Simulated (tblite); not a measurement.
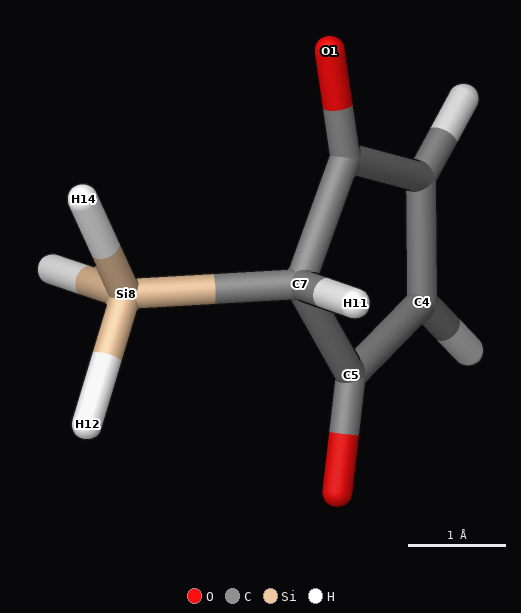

**Figure 1.** The starting structure (stick view, seen at a tilt; atoms are numbered from 1 in the order of the input). Bond lengths as drawn: C–C 1.32 to 1.51 Å, C–H 1.07 to 1.10 Å, C–O 1.21 to 1.22 Å, C–Si 1.82 Å and H–Si 1.48 to 1.50 Å.

## Geometry relaxation, with input and output: C5H6O2Si (part 1 of 2)

The run: geometry relaxation of C5H6O2Si. Method and program: GFN2-xTB geometry optimisation, gas phase (tblite 0.8.0).

It belongs to a series of runs on one base structure; here: C replaced by Si.

What the program printed:
```
step      E/eV     max force
  0    -641.58211    2.908
  1    -641.73646    1.877
  2    -641.77504    1.198
  3    -641.79201    0.345
  4    -641.79894    0.272
  5    -641.80314    0.256
  6    -641.80621    0.282
  7    -641.80919    0.183
  8    -641.81335    0.260
  9    -641.81787    0.218
 10    -641.81992    0.122
 11    -641.82099    0.086
 12    -641.82177    0.113
 13    -641.82306    0.124
 14    -641.82407    0.107
 15    -641.82477    0.064
 16    -641.82528    0.067
 17    -641.82590    0.085
 18    -641.82677    0.092
 19    -641.82789    0.117
 20    -641.82910    0.111
 21    -641.83024    0.079
 22    -641.83127    0.087
 23    -641.83240    0.098
 24    -641.83390    0.131
 25    -641.83594    0.166
 26    -641.83849    0.180
 27    -641.84134    0.165
 28    -641.84429    0.130
 29    -641.84744    0.142
 30    -641.85108    0.155
 31    -641.85437    0.142
 32    -641.85641    0.122
 33    -641.85785    0.096
 34    -641.85938    0.097
 35    -641.86081    0.189
 36    -641.86224    0.121
 37    -641.86318    0.073
 38    -641.86368    0.046
 39    -641.86387    0.034
 40    -641.86410    0.032
 41    -641.86421    0.031
 42    -641.86431    0.031
 43    -641.86439    0.030
 44    -641.86448    0.029
 45    -641.86458    0.029
 46    -641.86471    0.029
 47    -641.86483    0.027
 48    -641.86490    0.022
 49    -641.86495    0.020
 50    -641.86501    0.023
 51    -641.86507    0.021
 52    -641.86511    0.011
 53    -641.86512    0.005
```

Trajectory as extended XYZ (Å, eV, eV/Å), 34 of the 54 frames kept, from step=0 to step=53:
```
14
Properties=species:S:1:pos:R:3:forces:R:3 step=0 energy=-641.58211
O     0.6902    2.1980   -0.5675   -0.3900  -0.1230   0.0680
C     0.7060    1.0542   -0.1736    0.6740   1.1740  -0.3600
C     1.9392    0.2144   -0.2397   -0.4320   0.2100  -0.1370
C     1.6674   -0.9808    0.2576   -0.0030  -0.4420   0.2180
C     0.2589   -1.0295    0.7204   -0.4160  -1.4680   0.4880
O    -0.2401   -2.0234    1.2135    0.0460   0.6940  -0.2230
C    -0.4165    0.2966    0.4761    2.5170  -0.2000   1.1520
Si   -1.9542    0.2164   -0.5033   -2.5680  -0.2140  -1.3480
H     2.8614    0.5752   -0.6564   -0.0300   0.0830  -0.0120
H     2.3296   -1.8311    0.3633   -0.1900   0.1400  -0.0080
H    -0.5925    0.7443    1.4620   -0.1950   0.0370  -0.1510
H    -3.0099   -0.5915    0.1809    0.5430   0.2620  -0.1140
H    -1.7048   -0.4037   -1.8248    0.1280   0.1010   0.2840
H    -2.5354    1.5604   -0.7307    0.3160  -0.2540   0.1430
14
Properties=species:S:1:pos:R:3:forces:R:3 step=2 energy=-641.77504
O     0.6773    2.2137   -0.5724   -0.2060  -0.3240   0.1020
C     0.7260    1.0693   -0.1752    0.1400   0.8960  -0.1000
C     1.9293    0.2143   -0.2430    0.2670   0.0660  -0.2360
C     1.6668   -0.9865    0.2607    0.0120  -0.1550  -0.0050
C     0.2627   -1.0459    0.7231   -0.2710  -1.0100   0.5840
O    -0.2534   -2.0291    1.2197    0.0830   0.5710  -0.2680
C    -0.3600    0.2904    0.4985   -0.2550   0.0100  -0.2770
Si   -2.0127    0.2110   -0.5335    0.2680  -0.0190   0.0850
H     2.8596    0.5769   -0.6563   -0.1300  -0.0510   0.0430
H     2.3262   -1.8290    0.3630    0.0370  -0.0350  -0.0240
H    -0.5986    0.7464    1.4595   -0.1370   0.0430  -0.0200
H    -2.9960   -0.5856    0.1791    0.0120  -0.1050   0.1620
H    -1.7007   -0.4017   -1.8185    0.1090  -0.0600  -0.0860
H    -2.5271    1.5556   -0.7269    0.0710   0.1720   0.0420
14
Properties=species:S:1:pos:R:3:forces:R:3 step=3 energy=-641.79201
O     0.6744    2.2136   -0.5725   -0.1810   0.0870  -0.0250
C     0.7282    1.0766   -0.1751    0.0780   0.2770   0.0450
C     1.9322    0.2140   -0.2456   -0.0050  -0.0190  -0.0760
C     1.6669   -0.9873    0.2603    0.0320  -0.0670  -0.0200
C     0.2623   -1.0534    0.7277   -0.0720  -0.2660   0.2080
O    -0.2551   -2.0269    1.2189   -0.1400   0.0580  -0.0050
C    -0.3632    0.2902    0.4947   -0.0520  -0.0140  -0.1220
Si   -2.0095    0.2107   -0.5324    0.1580  -0.0070   0.0320
H     2.8580    0.5763   -0.6558    0.0180  -0.0140  -0.0240
H     2.3268   -1.8296    0.3628    0.0450  -0.0320  -0.0330
H    -0.6003    0.7470    1.4595   -0.1100   0.0020  -0.0990
H    -2.9957   -0.5868    0.1810    0.0460  -0.0740   0.1310
H    -1.6994   -0.4025   -1.8195    0.0980  -0.0460  -0.0590
H    -2.5262    1.5576   -0.7263    0.0860   0.1150   0.0470
14
Properties=species:S:1:pos:R:3:forces:R:3 step=5 energy=-641.80314
O     0.6631    2.2216   -0.5746   -0.0740   0.1670  -0.0210
C     0.7330    1.0900   -0.1719   -0.0900  -0.2310   0.0640
C     1.9317    0.2131   -0.2500   -0.0930  -0.0270   0.0600
C     1.6674   -0.9906    0.2596   -0.0320   0.0620  -0.0120
C     0.2617   -1.0627    0.7360   -0.0230   0.1650  -0.0590
O    -0.2671   -2.0294    1.2220   -0.1010  -0.0360   0.0480
C    -0.3615    0.2887    0.4898    0.0660  -0.0060   0.0350
Si   -2.0050    0.2099   -0.5328    0.0530  -0.0030  -0.0100
H     2.8583    0.5752   -0.6571    0.0460  -0.0350  -0.0460
H     2.3296   -1.8316    0.3606    0.0480  -0.0170  -0.0530
H    -0.6074    0.7472    1.4533   -0.0870  -0.0230  -0.1150
H    -2.9912   -0.5904    0.1884    0.1070  -0.0130   0.0670
H    -1.6932   -0.4050   -1.8223    0.0710  -0.0200  -0.0100
H    -2.5200    1.5634   -0.7231    0.1090   0.0150   0.0510
14
Properties=species:S:1:pos:R:3:forces:R:3 step=6 energy=-641.80621
O     0.6562    2.2273   -0.5754   -0.0130  -0.1500   0.1000
C     0.7329    1.0929   -0.1697   -0.1170  -0.0390  -0.0650
C     1.9300    0.2126   -0.2510   -0.0350   0.0490   0.0450
C     1.6667   -0.9911    0.2592   -0.0350  -0.0140   0.0260
C     0.2600   -1.0652    0.7394    0.0250   0.2470  -0.1330
O    -0.2741   -2.0295    1.2236   -0.0670  -0.0350   0.0490
C    -0.3590    0.2880    0.4885    0.0300  -0.0140   0.0500
Si   -2.0019    0.2094   -0.5335    0.0080  -0.0060  -0.0290
H     2.8593    0.5737   -0.6586   -0.0170  -0.0600  -0.0240
H     2.3320   -1.8329    0.3583   -0.0010   0.0420  -0.0630
H    -0.6127    0.7468    1.4478   -0.0870  -0.0020  -0.0570
H    -2.9866   -0.5923    0.1934    0.1350   0.0160   0.0360
H    -1.6887   -0.4066   -1.8238    0.0570  -0.0060   0.0160
H    -2.5146    1.5665   -0.7204    0.1160  -0.0270   0.0510
14
Properties=species:S:1:pos:R:3:forces:R:3 step=8 energy=-641.81335
O     0.6437    2.2290   -0.5712    0.0140  -0.1270   0.0710
C     0.7267    1.0939   -0.1692    0.0140  -0.0470  -0.0510
C     1.9259    0.2144   -0.2503    0.0130  -0.0370   0.0260
C     1.6636   -0.9924    0.2597   -0.0140   0.0720  -0.0190
C     0.2561   -1.0613    0.7404   -0.0300  -0.1270   0.0140
O    -0.2867   -2.0259    1.2263    0.1130   0.2180  -0.0850
C    -0.3559    0.2864    0.4877   -0.0980   0.0110  -0.0140
Si   -1.9947    0.2080   -0.5357   -0.0420  -0.0330  -0.0540
H     2.8589    0.5672   -0.6624   -0.0910  -0.0550   0.0060
H     2.3355   -1.8321    0.3506   -0.0650   0.0790  -0.0460
H    -0.6274    0.7465    1.4361   -0.0840   0.0510   0.0850
H    -2.9705   -0.5947    0.2041    0.1320   0.0310   0.0010
H    -1.6776   -0.4096   -1.8254    0.0350   0.0090   0.0320
H    -2.4983    1.5702   -0.7128    0.1030  -0.0460   0.0360
14
Properties=species:S:1:pos:R:3:forces:R:3 step=10 energy=-641.81992
O     0.6308    2.2261   -0.5632    0.0480  -0.0500  -0.0040
C     0.7195    1.0886   -0.1700    0.0600   0.1000   0.0200
C     1.9214    0.2157   -0.2487   -0.0310  -0.1010  -0.0160
C     1.6590   -0.9913    0.2597   -0.0160   0.0920  -0.0530
C     0.2521   -1.0570    0.7391   -0.0080  -0.1090   0.0550
O    -0.2967   -2.0148    1.2273    0.0740   0.0210  -0.0160
C    -0.3588    0.2854    0.4865   -0.0900   0.0280   0.0000
Si   -1.9878    0.2045   -0.5414   -0.0170  -0.0220  -0.0490
H     2.8535    0.5567   -0.6668   -0.0370   0.0160  -0.0130
H     2.3353   -1.8263    0.3388   -0.0550   0.0090  -0.0050
H    -0.6494    0.7490    1.4275   -0.0300   0.0430   0.0960
H    -2.9440   -0.5960    0.2167    0.0390  -0.0170   0.0060
H    -1.6625   -0.4128   -1.8258    0.0180  -0.0090  -0.0200
H    -2.4730    1.5717   -0.7018    0.0460  -0.0020  -0.0040
14
Properties=species:S:1:pos:R:3:forces:R:3 step=11 energy=-641.82099
O     0.6299    2.2250   -0.5622    0.0550   0.0390  -0.0360
C     0.7195    1.0886   -0.1695    0.0070   0.0250   0.0590
C     1.9202    0.2145   -0.2489   -0.0140   0.0250  -0.0610
C     1.6579   -0.9898    0.2589   -0.0300  -0.0410  -0.0060
C     0.2518   -1.0573    0.7393   -0.0160   0.0110   0.0260
O    -0.2969   -2.0133    1.2274    0.0380  -0.0730   0.0250
C    -0.3612    0.2858    0.4865   -0.0280   0.0260   0.0350
Si   -1.9874    0.2035   -0.5435    0.0080  -0.0110  -0.0290
H     2.8516    0.5552   -0.6676   -0.0200   0.0230  -0.0200
H     2.3338   -1.8248    0.3367   -0.0460  -0.0060  -0.0010
H    -0.6535    0.7503    1.4283   -0.0100   0.0180   0.0520
H    -2.9387   -0.5964    0.2187    0.0110  -0.0320   0.0100
H    -1.6598   -0.4134   -1.8261    0.0160  -0.0180  -0.0410
H    -2.4679    1.5717   -0.7002    0.0290   0.0130  -0.0140
14
Properties=species:S:1:pos:R:3:forces:R:3 step=13 energy=-641.82306
O     0.6338    2.2258   -0.5632    0.0350   0.0500  -0.0040
C     0.7202    1.0911   -0.1653   -0.0620  -0.0260   0.0130
C     1.9173    0.2137   -0.2530   -0.0500   0.0140   0.0120
C     1.6542   -0.9896    0.2569   -0.0340   0.0000  -0.0150
C     0.2501   -1.0577    0.7417   -0.0080   0.1230  -0.0160
O    -0.2932   -2.0162    1.2291   -0.0130  -0.0910   0.0510
C    -0.3656    0.2884    0.4898    0.0720   0.0090   0.0810
Si   -1.9869    0.2014   -0.5481    0.0400   0.0030   0.0190
H     2.8477    0.5555   -0.6703    0.0080   0.0240  -0.0420
H     2.3284   -1.8239    0.3345   -0.0120  -0.0520  -0.0050
H    -0.6586    0.7534    1.4339    0.0050  -0.0180  -0.0190
H    -2.9321   -0.5991    0.2211   -0.0030  -0.0310  -0.0060
H    -1.6557   -0.4154   -1.8296    0.0130  -0.0180  -0.0410
H    -2.4602    1.5723   -0.6997    0.0100   0.0130  -0.0270
14
Properties=species:S:1:pos:R:3:forces:R:3 step=14 energy=-641.82407
O     0.6362    2.2269   -0.5635    0.0090   0.0350   0.0230
C     0.7191    1.0927   -0.1624   -0.0540  -0.0280  -0.0200
C     1.9144    0.2135   -0.2554   -0.0370   0.0100   0.0340
C     1.6508   -0.9894    0.2552   -0.0190   0.0060  -0.0170
C     0.2480   -1.0567    0.7438    0.0050   0.0910  -0.0090
O    -0.2913   -2.0183    1.2308   -0.0210  -0.0340   0.0370
C    -0.3672    0.2902    0.4934    0.0820   0.0020   0.0690
Si   -1.9851    0.1999   -0.5509    0.0460   0.0050   0.0350
H     2.8450    0.5557   -0.6731   -0.0090   0.0160  -0.0410
H     2.3246   -1.8242    0.3323   -0.0150  -0.0530  -0.0100
H    -0.6630    0.7551    1.4366    0.0050  -0.0200  -0.0230
H    -2.9265   -0.6018    0.2233   -0.0020  -0.0220  -0.0250
H    -1.6519   -0.4173   -1.8328    0.0070  -0.0090  -0.0200
H    -2.4537    1.5732   -0.6994    0.0010   0.0010  -0.0340
14
Properties=species:S:1:pos:R:3:forces:R:3 step=16 energy=-641.82528
O     0.6378    2.2291   -0.5617   -0.0300   0.0010   0.0440
C     0.7158    1.0943   -0.1601    0.0140   0.0100  -0.0160
C     1.9096    0.2140   -0.2573    0.0110  -0.0020   0.0100
C     1.6460   -0.9893    0.2524    0.0140  -0.0060  -0.0090
C     0.2455   -1.0539    0.7471    0.0250  -0.0300   0.0240
O    -0.2902   -2.0194    1.2339   -0.0110   0.0660   0.0070
C    -0.3666    0.2926    0.4999    0.0150   0.0000   0.0010
Si   -1.9799    0.1979   -0.5531    0.0310  -0.0010   0.0230
H     2.8400    0.5557   -0.6787   -0.0420   0.0040  -0.0270
H     2.3187   -1.8264    0.3282   -0.0340  -0.0250  -0.0170
H    -0.6700    0.7568    1.4389    0.0040   0.0030   0.0190
H    -2.9178   -0.6061    0.2255    0.0040  -0.0050  -0.0480
H    -1.6459   -0.4200   -1.8372    0.0000   0.0120   0.0270
H    -2.4438    1.5743   -0.7001   -0.0020  -0.0260  -0.0370
14
Properties=species:S:1:pos:R:3:forces:R:3 step=18 energy=-641.82677
O     0.6373    2.2328   -0.5558   -0.0420  -0.0210   0.0340
C     0.7131    1.0961   -0.1585    0.0610   0.0380   0.0580
C     1.9050    0.2145   -0.2582    0.0360  -0.0170  -0.0480
C     1.6422   -0.9901    0.2485    0.0280  -0.0150   0.0120
C     0.2457   -1.0509    0.7522    0.0080  -0.0740   0.0280
O    -0.2907   -2.0165    1.2393    0.0000   0.0830   0.0110
C    -0.3635    0.2951    0.5079   -0.0670   0.0070  -0.0490
Si   -1.9710    0.1960   -0.5526   -0.0100  -0.0040  -0.0180
H     2.8311    0.5568   -0.6879   -0.0210  -0.0030  -0.0230
H     2.3093   -1.8321    0.3222   -0.0200   0.0000  -0.0300
H    -0.6760    0.7585    1.4430    0.0150   0.0230   0.0450
H    -2.9091   -0.6116    0.2223    0.0040   0.0030  -0.0490
H    -1.6398   -0.4217   -1.8394    0.0080   0.0220   0.0570
H    -2.4342    1.5728   -0.7053    0.0000  -0.0420  -0.0290
14
Properties=species:S:1:pos:R:3:forces:R:3 step=19 energy=-641.82789
O     0.6364    2.2357   -0.5502   -0.0350  -0.0240   0.0270
C     0.7123    1.0980   -0.1556    0.0560   0.0320   0.0980
C     1.9021    0.2143   -0.2599    0.0320  -0.0200  -0.0670
C     1.6398   -0.9909    0.2455    0.0210  -0.0120   0.0230
C     0.2465   -1.0490    0.7565   -0.0150  -0.0430   0.0130
O    -0.2910   -2.0131    1.2444   -0.0010   0.0540   0.0280
C    -0.3618    0.2974    0.5139   -0.0830   0.0090  -0.0480
Si   -1.9641    0.1944   -0.5523   -0.0360  -0.0020  -0.0360
H     2.8236    0.5581   -0.6961    0.0140  -0.0080  -0.0280
H     2.3010   -1.8374    0.3170    0.0050   0.0080  -0.0400
H    -0.6794    0.7602    1.4477    0.0260   0.0230   0.0360
H    -2.9030   -0.6160    0.2176   -0.0040   0.0020  -0.0380
H    -1.6353   -0.4224   -1.8397    0.0230   0.0160   0.0530
H    -2.4276    1.5702   -0.7111   -0.0030  -0.0360  -0.0220
14
Properties=species:S:1:pos:R:3:forces:R:3 step=21 energy=-641.83024
O     0.6338    2.2412   -0.5363    0.0050  -0.0020   0.0310
C     0.7127    1.1031   -0.1439   -0.0060  -0.0190   0.0740
C     1.8964    0.2127   -0.2668   -0.0050  -0.0080  -0.0340
C     1.6351   -0.9926    0.2400   -0.0140   0.0090   0.0170
C     0.2474   -1.0447    0.7661   -0.0430   0.0570  -0.0150
O    -0.2915   -2.0045    1.2585   -0.0080  -0.0250   0.0640
C    -0.3615    0.3030    0.5261   -0.0240   0.0030   0.0080
Si   -1.9517    0.1912   -0.5534   -0.0540   0.0070  -0.0260
H     2.8085    0.5608   -0.7165    0.0640  -0.0310  -0.0350
H     2.2832   -1.8492    0.3032    0.0510   0.0220  -0.0550
H    -0.6845    0.7650    1.4601    0.0340   0.0030  -0.0110
H    -2.8909   -0.6258    0.2045   -0.0350  -0.0120  -0.0030
H    -1.6238   -0.4234   -1.8381    0.0620  -0.0180  -0.0020
H    -2.4140    1.5628   -0.7257   -0.0270   0.0140  -0.0110
14
Properties=species:S:1:pos:R:3:forces:R:3 step=22 energy=-641.83127
O     0.6325    2.2430   -0.5293    0.0260   0.0130   0.0420
C     0.7132    1.1052   -0.1369   -0.0300  -0.0350   0.0120
C     1.8942    0.2116   -0.2709   -0.0180   0.0030   0.0030
C     1.6329   -0.9930    0.2382   -0.0290   0.0160  -0.0010
C     0.2466   -1.0424    0.7700   -0.0320   0.0640  -0.0100
O    -0.2918   -2.0006    1.2660   -0.0050  -0.0370   0.0640
C    -0.3625    0.3054    0.5310    0.0170  -0.0040   0.0310
Si   -1.9480    0.1899   -0.5547   -0.0410   0.0090  -0.0090
H     2.8036    0.5610   -0.7260    0.0520  -0.0470  -0.0270
H     2.2770   -1.8533    0.2956    0.0510   0.0320  -0.0550
H    -0.6859    0.7672    1.4653    0.0250  -0.0040  -0.0220
H    -2.8865   -0.6302    0.1988   -0.0500  -0.0180   0.0090
H    -1.6172   -0.4242   -1.8371    0.0750  -0.0330  -0.0290
H    -2.4089    1.5599   -0.7321   -0.0410   0.0400  -0.0100
14
Properties=species:S:1:pos:R:3:forces:R:3 step=24 energy=-641.83390
O     0.6302    2.2476   -0.5094    0.0560   0.0410   0.0610
C     0.7129    1.1084   -0.1210   -0.0340  -0.0140  -0.1260
C     1.8887    0.2096   -0.2800   -0.0260   0.0200   0.0590
C     1.6262   -0.9935    0.2338   -0.0360   0.0040  -0.0490
C     0.2423   -1.0360    0.7796    0.0260  -0.0250   0.0350
O    -0.2929   -1.9913    1.2865    0.0230  -0.0020   0.0310
C    -0.3650    0.3105    0.5426    0.0510  -0.0160   0.0220
Si   -1.9422    0.1874   -0.5588    0.0090   0.0020   0.0180
H     2.7951    0.5566   -0.7489   -0.0330  -0.0780   0.0190
H     2.2665   -1.8591    0.2738    0.0130   0.0600  -0.0360
H    -0.6887    0.7727    1.4755   -0.0130  -0.0020  -0.0090
H    -2.8789   -0.6412    0.1871   -0.0570  -0.0070   0.0110
H    -1.5957   -0.4283   -1.8363    0.0780  -0.0340  -0.0320
H    -2.3992    1.5561   -0.7467   -0.0570   0.0530  -0.0050
14
Properties=species:S:1:pos:R:3:forces:R:3 step=26 energy=-641.83849
O     0.6309    2.2593   -0.4703    0.0650   0.0510   0.0440
C     0.7099    1.1126   -0.1028    0.0080   0.0730  -0.1450
C     1.8770    0.2079   -0.2919   -0.0330   0.0130   0.0260
C     1.6117   -0.9944    0.2227   -0.0200  -0.0370  -0.0710
C     0.2371   -1.0270    0.7985    0.0760  -0.1500   0.0630
O    -0.2926   -1.9759    1.3252    0.0760   0.0560  -0.0120
C    -0.3665    0.3178    0.5631   -0.0030  -0.0180  -0.0590
Si   -1.9322    0.1834   -0.5650    0.0600  -0.0120   0.0150
H     2.7785    0.5416   -0.7862   -0.1300  -0.0800   0.0840
H     2.2505   -1.8632    0.2330   -0.0360   0.0600   0.0070
H    -0.6943    0.7820    1.4920   -0.0510   0.0100   0.0040
H    -2.8713   -0.6602    0.1679   -0.0170   0.0500  -0.0240
H    -1.5517   -0.4380   -1.8366    0.0450   0.0110   0.0530
H    -2.3879    1.5537   -0.7717   -0.0410  -0.0260   0.0150
14
Properties=species:S:1:pos:R:3:forces:R:3 step=27 energy=-641.84134
O     0.6343    2.2681   -0.4468    0.0570   0.0400   0.0200
C     0.7078    1.1157   -0.0962    0.0230   0.1070  -0.0630
C     1.8689    0.2072   -0.2975   -0.0460  -0.0050  -0.0280
C     1.6026   -0.9956    0.2143   -0.0140  -0.0460  -0.0510
C     0.2364   -1.0233    0.8101    0.0610  -0.1390   0.0340
O    -0.2903   -1.9676    1.3480    0.0920   0.0520  -0.0090
C    -0.3666    0.3215    0.5743   -0.0380  -0.0110  -0.0930
Si   -1.9251    0.1809   -0.5678    0.0640  -0.0140   0.0060
H     2.7661    0.5311   -0.8057   -0.1260  -0.0540   0.0910
H     2.2406   -1.8642    0.2098   -0.0350   0.0290   0.0240
H    -0.6980    0.7873    1.5016   -0.0520   0.0060  -0.0190
H    -2.8685   -0.6699    0.1558    0.0130   0.0830  -0.0430
H    -1.5253   -0.4434   -1.8358    0.0250   0.0360   0.0990
H    -2.3836    1.5517   -0.7863   -0.0220  -0.0840   0.0310
```

The GFN2-xTB geometry optimisation behind this (14 atoms in its input) needed 0.56 s on one thread of Arm Neoverse N1, with a peak memory of 0.18 GiB. The host was shared with other jobs, which can slow a run.
